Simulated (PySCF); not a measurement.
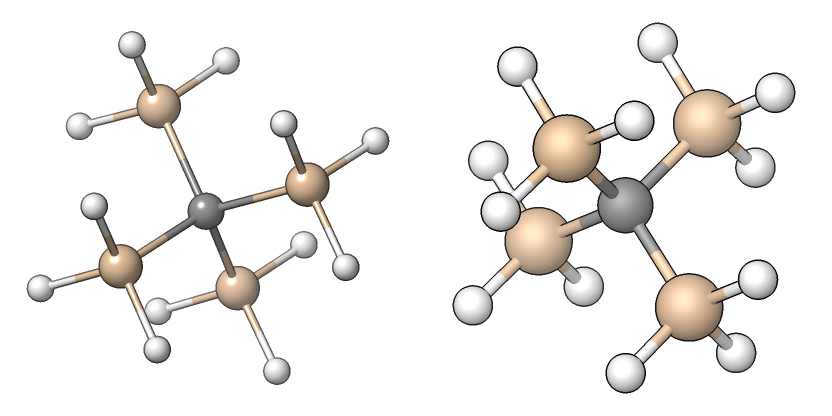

Two views of one molecule. Colours: carbon grey, silicon light orange, hydrogen white.

Computed geometry: PBE0-D3(BJ)/def2-SVP optimisation. No frequency run is at hand to confirm it as a minimum.

> Count the atoms of each element.

CH₁₂Si₄, 17 atoms: 1 carbon, 12 hydrogen and 4 silicon.

> What is its SMILES?

[SiH3]C([SiH3])([SiH3])[SiH3]

Cost: the PBE0-D3(BJ)/def2-SVP geometry optimisation behind this (17 atoms in its input) needed 2.1 min of wall time on one thread of AMD EPYC, with a peak memory of 0.66 GiB. The host was shared with other jobs, which can slow a run.
